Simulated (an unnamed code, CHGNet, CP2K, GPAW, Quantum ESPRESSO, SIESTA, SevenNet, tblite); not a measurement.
# Running H-capped Ge nanowire along [111] (48 atoms) with CP2K

How do the settings of CP2K change the result for H-capped Ge nanowire along [111] (48 atoms)? A plane-wave run serves as the yardstick.

Calculated with CP2K 2026.2; the method is named at each step.

## Step 1: Starting point

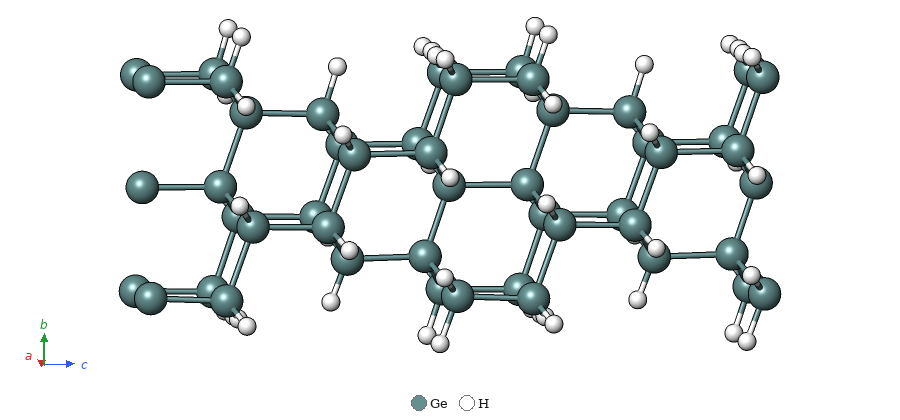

The starting structure, seen from the side, with the c axis across the page (germanium teal, hydrogen white). 1×1×2 cells are drawn. Some periodic images of atoms are drawn too.

The cell holds 48 atoms: 22 Ge and 26 H. Its edges and angles: a = 15.499 Å, b = 18.815 Å, c = 9.800 Å, α = 90.0°, β = 90.0°, γ = 90.0°. It derives from Ge (diamond-structure). Square section of size parameter 3.53 Å cut from diamond-structure Ge (a = 5.658 Å) along [111], 1 period, broken bonds capped with H, 9 Å of vacuum. Then every atom was moved at random, 0.02 Å r.m.s. a Cartesian component (hydrogen 0.6 of that). Regions: wire, 22 atoms (22 Ge); hydrogen, 26 atoms (26 H). Vacuum lies along a and b. The structure's axis is c.

The yardstick, on the same geometry:

| Quantity | Value |
| --- | --- |
| method | Kohn-Sham DFT, PBE, PAW, plane waves (unnamed code); cutoff 420 eV, Γ point, fermi-dirac smearing of 0.05 eV; PAW set soft_2 |
| r.m.s. force component | 0.4385 eV/Å |
| longest force | 1.669 eV/Å |
| gap (highest filled to lowest empty level) | 2.858 eV |
| SCF cycles | 8 |
| time | 8.4 s on 8 threads of Arm Neoverse V2, shared host |
| CPU time | 61 s |

## Step 2: PBE, DZVP-MOLOPT-SR, 450/50 Ry, OT DIIS

Method: Kohn-Sham DFT, PBE, GTH-PBE pseudopotentials, Gaussian and plane waves, DZVP-MOLOPT-SR-GTH, orbital transformation.

Input file input.inp:

```
&GLOBAL
  PROJECT cell
  RUN_TYPE ENERGY_FORCE
  PRINT_LEVEL LOW
&END GLOBAL
&FORCE_EVAL
  METHOD QS
  &DFT
    BASIS_SET_FILE_NAME BASIS_MOLOPT
    POTENTIAL_FILE_NAME GTH_POTENTIALS
    &MGRID
      CUTOFF 450
      REL_CUTOFF 50
    &END MGRID
    &QS
      EPS_DEFAULT 1.0E-12
    &END QS
    &SCF
      SCF_GUESS ATOMIC
      EPS_SCF 1.0E-06
      MAX_SCF 30
      &OT
        MINIMIZER DIIS
        PRECONDITIONER FULL_ALL
        ENERGY_GAP 0.001
      &END OT
      &OUTER_SCF
        EPS_SCF 1.0E-06
        MAX_SCF 8
      &END OUTER_SCF
      &PRINT
        &RESTART OFF
        &END RESTART
      &END PRINT
    &END SCF
    &XC
      &XC_FUNCTIONAL PBE
      &END XC_FUNCTIONAL
    &END XC
    &PRINT
      &MULLIKEN ON
      &END MULLIKEN
      &LOWDIN ON
      &END LOWDIN
      &MO_CUBES
        NHOMO 1
        NLUMO 4
        WRITE_CUBE F
      &END MO_CUBES
    &END PRINT
  &END DFT
  &SUBSYS
    &CELL
      A 15.49929 0.00000 0.00000
      B 0.00000 18.81460 0.00000
      C 0.00000 0.00000 9.79994
    &END CELL
    &COORD
      SCALED
      Ge 0.37203 0.31852 0.00367
      Ge 0.36620 0.31374 0.24991
      Ge 0.37323 0.43812 0.33735
      Ge 0.37208 0.43662 0.58153
      Ge 0.37111 0.68522 0.99782
      Ge 0.36858 0.68461 0.24861
      Ge 0.37089 0.55944 0.66709
      Ge 0.36994 0.56161 0.91615
      Ge 0.63073 0.31626 0.99798
      Ge 0.62848 0.31452 0.25016
      Ge 0.63037 0.44109 0.33315
      Ge 0.62823 0.43963 0.58585
      Ge 0.49598 0.37571 0.66570
      Ge 0.49860 0.37928 0.91910
      Ge 0.62822 0.68247 0.00164
      Ge 0.62925 0.68257 0.25682
      Ge 0.50250 0.49900 0.99846
      Ge 0.50134 0.49918 0.25263
      Ge 0.50184 0.62430 0.33681
      Ge 0.50111 0.62064 0.58585
      Ge 0.63027 0.56135 0.67137
      Ge 0.62998 0.56204 0.91890
      H 0.29227 0.35437 0.94756
      H 0.37135 0.23842 0.94639
      H 0.28987 0.27493 0.30334
      H 0.44896 0.27829 0.30182
      H 0.29192 0.47822 0.28012
      H 0.28804 0.40184 0.63679
      H 0.45074 0.72130 0.94729
      H 0.28944 0.72380 0.94912
      H 0.37039 0.75981 0.29879
      H 0.28961 0.64685 0.30080
      H 0.29009 0.59741 0.61617
      H 0.28922 0.52381 0.96524
      H 0.62959 0.23787 0.94787
      H 0.71090 0.35536 0.94783
      H 0.71064 0.27702 0.30365
      H 0.54842 0.27741 0.30443
      H 0.71189 0.47800 0.27775
      H 0.70862 0.40057 0.63857
      H 0.50175 0.30280 0.61270
      H 0.54883 0.72316 0.95043
      H 0.70774 0.72208 0.94838
      H 0.70826 0.64261 0.30695
      H 0.62748 0.75957 0.29941
      H 0.50140 0.70083 0.63404
      H 0.70986 0.60046 0.61017
      H 0.70884 0.52236 0.97006
    &END COORD
    &KIND Ge
      BASIS_SET DZVP-MOLOPT-SR-GTH-q4
      POTENTIAL GTH-PBE-q4
    &END KIND
    &KIND H
      BASIS_SET DZVP-MOLOPT-SR-GTH-q1
      POTENTIAL GTH-PBE-q1
    &END KIND
  &END SUBSYS
  &PRINT
    &FORCES ON
    &END FORCES
  &END PRINT
&END FORCE_EVAL
```

The run is started by

```bash
> OMP_NUM_THREADS=2 cp2k.psmp -i input.inp > output.txt
```

Numbers of over 12 decimals in the logs are rounded to 6 here.

What it wrote:

```text
CP2K| version string:                                       CP2K version 2026.2
 CP2K| Input file name                                                 input.inp
 GLOBAL| Basis set file name                                        BASIS_MOLOPT
 GLOBAL| Potential file name                                      GTH_POTENTIALS
 GLOBAL| Run type                                                   ENERGY_FORCE
 GLOBAL| Total number of message passing processes                             1
 GLOBAL| Number of threads for this process                                    2
 TOTAL NUMBERS AND MAXIMUM NUMBERS
  Total number of            - Atomic kinds:                                   2
                             - Atoms:                                         48
                             - Shell sets:                                    48
                             - Shells:                                       188
                             - Primitive Cartesian functions:                218
                             - Cartesian basis functions:                    438
                             - Spherical basis functions:                    416
  Maximum angular momentum of- Orbital basis functions:                        2
                             - Local part of the GTH pseudopotential:          2
                             - Non-local part of the GTH pseudopotential:      4
 SCF PARAMETERS         Density guess:                                    ATOMIC
                        max_scf:                                              30
                        eps_scf:                                        1.00E-06
                        Outer loop SCF in use
                        eps_scf                                         1.00E-06
                        max_scf                                                8
 Extrapolation method: initial_guess
 Number of electrons:                                                        114
 Number of occupied orbitals:                                                 57
 Number of molecular orbitals:                                                57
 Number of orbital functions:                                                416
 Number of independent orbital functions:                                    416
 SCF WAVEFUNCTION OPTIMIZATION
  ----------------------------------- OT ---------------------------------------
  Minimizer      : DIIS                : direct inversion
                                         in the iterative subspace
                                         using   7 DIIS vectors
                                         safer DIIS on
  Preconditioner : FULL_ALL            : diagonalization, state selective
  Precond_solver : DEFAULT
  stepsize       :    0.15000000                  energy_gap     :    0.00100000
  eps_taylor     :   0.10000E-15                  max_taylor     :             4
  ----------------------------------- OT ---------------------------------------
  Step     Update method      Convergence         Total energy    Change
     1 OT DIIS     0.15E+00     0.06620836       -93.5354507462 -9.35E+01
     2 OT DIIS     0.15E+00     0.12977377       -92.8114254896  7.24E-01
     3 OT DIIS     0.15E+00     0.03977824       -98.8506407454 -6.04E+00
[...]
Leaving inner SCF loop after reaching    30 steps.
  Electronic density on regular grids:       -114.0000000000       -0.0000000000
  Core density on regular grids:              113.9999999997       -0.0000000003
  Total charge density on r-space grids:       -0.0000000004
  Total charge density g-space grids:          -0.0000000004
  Overlap energy of the core charge distribution:               2.11183e-05
  Self energy of the core charge distribution:               -220.556335
  Core Hamiltonian energy:                                     56.645793
  Hartree energy:                                              97.343514
  Exchange-correlation energy:                                -34.723993
  Total energy:                                              -101.291000
  outer SCF iter =    1 RMS gradient =   0.33E-04 energy =       -101.2910003301
  ----------------------------------- OT ---------------------------------------
  Minimizer      : DIIS                : direct inversion
                                         in the iterative subspace
                                         using   7 DIIS vectors
                                         safer DIIS on
  Preconditioner : FULL_ALL            : diagonalization, state selective
  Precond_solver : DEFAULT
  stepsize       :    0.15000000                  energy_gap     :    0.00100000
  eps_taylor     :   0.10000E-15                  max_taylor     :             4
  ----------------------------------- OT ---------------------------------------
  Step     Update method      Convergence         Total energy    Change
[...]
5 OT DIIS     0.15E+00     0.00000100      -101.2910194972 -7.13E-09
     6 OT DIIS     0.15E+00     0.00000031      -101.2910194980 -8.16E-10
  *** SCF run converged in     6 steps ***
  Electronic density on regular grids:       -114.0000000000       -0.0000000000
  Core density on regular grids:              113.9999999997       -0.0000000003
  Total charge density on r-space grids:       -0.0000000004
  Total charge density g-space grids:          -0.0000000004
  Overlap energy of the core charge distribution:               2.11183e-05
  Self energy of the core charge distribution:               -220.556335
  Core Hamiltonian energy:                                     56.645743
  Hartree energy:                                              97.343608
  Exchange-correlation energy:                                -34.724056
  Total energy:                                              -101.291019
  outer SCF iter =    2 RMS gradient =   0.31E-06 energy =       -101.2910194980
  outer SCF loop converged in   2 iterations or   36 steps
 !-----------------------------------------------------------------------------!
                     Mulliken Population Analysis
 #  Atom  Element  Kind  Atomic population                           Net charge
       1     Ge       1          4.144243                             -0.144243
       2     Ge       1          4.067646                             -0.067646
       3     Ge       1          4.087959                             -0.087959
[...]
# Total charge                            114.000000                 -0.000000
 !-----------------------------------------------------------------------------!
 LOWDIN POPULATION ANALYSIS
 #  Atom  Element  Kind  Atomic population                           Net charge
[...]
47     H        2          1.119721                             -0.119721
      48     H        2          1.139942                             -0.139942
 # Total charge                            114.000000                 -0.000000
  Eigenvalues of the occupied subspace spin            1
      -0.51595835     -0.49178187     -0.47911137     -0.47592786
      -0.47359437     -0.46719107     -0.45746981     -0.45457579
      -0.45134788     -0.44776512     -0.43345631     -0.41126445
[...]
-0.14981667     -0.14251029     -0.14098966     -0.13967772
      -0.11647252
 Fermi Energy [eV] :   -3.169378
  Using OT eigensolver for additional unoccupied orbitals spin            1
  Lowest Eigenvalues of the unoccupied subspace spin            1
 WARNING : did not converge in ot_eigensolver
 number of iterations          299  exceeded maximum
 current gradient / target gradient   4.0271060826150392E-005  /    1.0000000000000001E-005
      -0.00766334     -0.00470601     -0.00213265      0.00293442
 HOMO - LUMO gap [eV] :    2.960848
 ENERGY| Total FORCE_EVAL ( QS ) energy [hartree]           -101.291019
 FORCES| Atomic forces [hartree/bohr]
 FORCES|   Atom     x               y               z               |f|
 FORCES|      1 -9.12161643E-05 -2.77891235E-02 -6.87231378E-03   2.86264284E-02
 FORCES|      2  1.03982083E-02  1.67830738E-02 -7.43753584E-05   1.97433491E-02
 FORCES|      3 -1.37731673E-02 -5.25069920E-03 -1.44257079E-02   2.06245249E-02
[...]
FORCES|     47 -2.86063720E-03 -1.76563441E-03  2.95160607E-03   4.47355434E-03
 FORCES|     48  6.28130438E-03 -2.47336509E-03  3.48300005E-03   7.59628916E-03
 FORCES| Sum     1.73329892E-07 -4.02090919E-06  1.08872004E-06
 FORCES| Total atomic force                                       4.16930034E-06
```

Banners, paths, timers and routine set-up lines are dropped from the logs unmarked, and long logs keep their key lines alone; longer cuts are marked.

The solver for the empty levels stopped short of its threshold, so the gap is rough.

Compared with the plane-wave run:

* r.m.s. force component: 0.4182 eV/Å
* r.m.s. difference of force components: 107.4 meV/Å
* longest difference of force vectors: 319.9 meV/Å
* force difference over r.m.s. force: 24.49 %
* slope of forces against the reference's: 0.9248
* correlation of force components: 0.9697
* gap (highest filled to lowest empty level): 2.961 eV
* gap difference: 0.103 eV

Length of the force difference by element (eV/Å):

| element | atoms | mean | most |
| --- | --- | --- | --- |
| Ge | 22 | 0.19 | 0.32 |
| H | 26 | 0.16 | 0.25 |

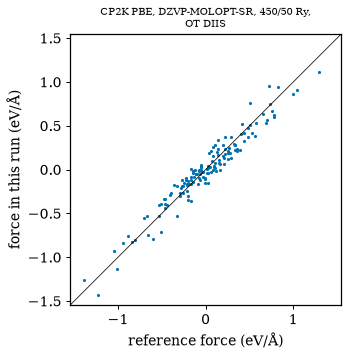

Force components against those of the reference; the line marks equality.

The surroundings of Ge8, picked at random, nearest first, numbered as they follow in the input and with coordinates relative to it.

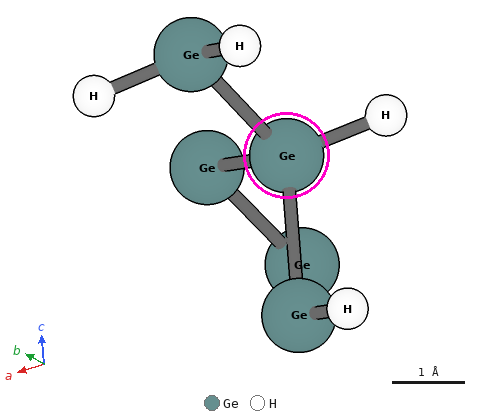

The atoms of the table, within 4.0 Å (arrows a, b, c point along x, y, z); some may hide others; the central atom is ringed.

| atom | x | y | z | distance (Å) | bonds | Mulliken charge (e) | Fx | Fy | Fz (eV/Å) |
| --- | --- | --- | --- | --- | --- | --- | --- | --- | --- |
| Ge8 | 0.00 | 0.00 | 0.00 | 0.00 | 4 | -0.07 | 0.53 | 0.23 | -0.05 |
| H34 | -1.25 | -0.71 | 0.48 | 1.52 | 1 | 0.07 | -0.28 | -0.19 | 0.22 |
| Ge7 | 0.01 | -0.04 | -2.44 | 2.44 | 4 | -0.07 | 0.23 | -0.12 | 0.07 |
| Ge5 | 0.02 | 2.33 | 0.80 | 2.46 | 4 | -0.07 | -1.13 | -0.55 | 0.42 |
| Ge17 | 2.05 | -1.18 | 0.81 | 2.50 | 4 | -0.02 | -0.53 | 0.64 | 0.40 |
| H33 | -1.24 | 0.67 | -2.94 | 3.26 | 1 | 0.07 | -0.19 | 0.13 | -0.16 |
| H29 | 1.25 | 3.00 | 0.31 | 3.27 | 1 | 0.02 | 0.25 | 0.41 | -0.27 |
| H30 | -1.25 | 3.05 | 0.32 | 3.31 | 1 | 0.07 | 0.01 | 0.02 | -0.08 |
| Ge14 | 1.99 | -3.43 | 0.03 | 3.97 | 4 | -0.06 | 0.51 | -0.82 | -0.44 |

Forces lie 24 % from the reference's.

## Step 3: GFN1-xTB, OT DIIS

Method: GFN1-xTB tight binding (the program's own implementation), orbital transformation.

Input file input.inp:

```
&GLOBAL
  PROJECT cell
  RUN_TYPE ENERGY_FORCE
  PRINT_LEVEL LOW
&END GLOBAL
&FORCE_EVAL
  METHOD QS
  &DFT
    &QS
      METHOD XTB
      &XTB
        GFN_TYPE 1
        DO_EWALD T
        CHECK_ATOMIC_CHARGES F
      &END XTB
    &END QS
    &SCF
      SCF_GUESS ATOMIC
      EPS_SCF 1.0E-06
      MAX_SCF 30
      &OT
        MINIMIZER DIIS
        PRECONDITIONER FULL_SINGLE_INVERSE
      &END OT
      &OUTER_SCF
        EPS_SCF 1.0E-06
        MAX_SCF 8
      &END OUTER_SCF
      &PRINT
        &RESTART OFF
        &END RESTART
      &END PRINT
    &END SCF
    &PRINT
      &MULLIKEN ON
      &END MULLIKEN
      &MO_CUBES
        NHOMO 1
        NLUMO 4
        WRITE_CUBE F
      &END MO_CUBES
    &END PRINT
  &END DFT
  &SUBSYS
    &CELL
      A 15.49929 0.00000 0.00000
      B 0.00000 18.81460 0.00000
      C 0.00000 0.00000 9.79994
    &END CELL
    &COORD
      SCALED
[... 48 atom lines left out: the same atoms as in the first run ...]
    &END COORD
  &END SUBSYS
  &PRINT
    &FORCES ON
    &END FORCES
  &END PRINT
&END FORCE_EVAL
```

The run is started by

```bash
> OMP_NUM_THREADS=1 cp2k.psmp -i input.inp > output.txt
```

What it wrote:

```text
CP2K| version string:                                       CP2K version 2026.2
 CP2K| Input file name                                                 input.inp
 GLOBAL| Basis set file name                                           BASIS_SET
 GLOBAL| Potential file name                                           POTENTIAL
 GLOBAL| Run type                                                   ENERGY_FORCE
 GLOBAL| Total number of message passing processes                             1
 GLOBAL| Number of threads for this process                                    1
                  #####   #####        #          ####### ######
                 #     # #     #      #              #    #     #
                 #     # #           #    ##   ##    #    #     #
[... lines left out ...]
 Number of electrons:                                                        114
[... lines left out ...]
  Step     Update method    Convergence         Total energy    Change
[... lines left out ...]
  Total energy:                                               -51.093917
[... lines left out ...]
  Step     Update method    Convergence         Total energy    Change
[... lines left out ...]
  *** SCF run converged in     3 steps ***
[... lines left out ...]
  Total energy:                                               -51.093917
  outer SCF iter =    2 RMS gradient =   0.76E-06 energy =        -51.0939166890
  outer SCF loop converged in   2 iterations or   33 steps
 MULLIKEN POPULATION ANALYSIS
  # Atom   Element   Kind        Atomic population                    Net charge
       1     Ge         1                 3.936977                      0.063023
       2     Ge         1                 3.983570                      0.016430
       3     Ge         1                 4.003604                     -0.003604
[...]
47     H          2                 0.995565                      0.004435
      48     H          2                 0.994872                      0.005128
 # Total charge                         114.000000                     -0.000000
  Eigenvalues of the occupied subspace spin            1
      -0.70321162     -0.69451443     -0.68854006     -0.68648503
      -0.68488397     -0.68218048     -0.67646794     -0.67522699
      -0.67463893     -0.66914876     -0.66384526     -0.65208936
[...]
-0.45810075     -0.45733800     -0.45382901     -0.45133795
      -0.44954409     -0.44425813     -0.43529478     -0.43425874
      -0.41874331
 Fermi Energy [eV] :  -11.394585
 ENERGY| Total FORCE_EVAL ( QS ) energy [hartree]            -51.093917
 FORCES| Atomic forces [hartree/bohr]
 FORCES|   Atom     x               y               z               |f|
 FORCES|      1  3.79870958E-03 -1.75178568E-02  5.38849221E-03   1.87174077E-02
 FORCES|      2  7.77370720E-03  1.64799923E-02 -8.41913418E-03   2.00724311E-02
 FORCES|      3 -9.32497939E-03 -1.18404760E-02 -8.52673750E-03   1.73163901E-02
[...]
FORCES|     47 -8.11448694E-03 -4.44967547E-03  4.18235305E-03   1.01556185E-02
 FORCES|     48 -2.19199433E-03  1.59591226E-03  7.29887913E-04   2.80793722E-03
 FORCES| Sum    -3.72531866E-16  4.13991758E-15  4.30211422E-16
 FORCES| Total atomic force                                       4.17884905E-15
```

Compared with the plane-wave run:

* r.m.s. force component: 0.4456 eV/Å
* r.m.s. difference of force components: 322.3 meV/Å
* longest difference of force vectors: 1138 meV/Å
* force difference over r.m.s. force: 73.48 %
* slope of forces against the reference's: 0.7463
* correlation of force components: 0.7344

Against the first run (24 %), the force difference from the reference is 73 %; the model has changed, so this is no error of the program alone.

(Continued in part 2 of 4.)

[Also dropped from logs without a mark: logging warnings of Python, and SIESTA's first energy breakdown and zero terms.]

[Logs are printed without paths, hosts, clocks, repeated set-up lines and the standing remarks that a program may print on its own settings, such as how far it seeks lower states.]

[Hosts, paths, dates, database ids (printed as entryN), source tags and the programs' standing remarks are cut or masked in the printed files.]

[This study's Quantum ESPRESSO runs used version 7.5.]
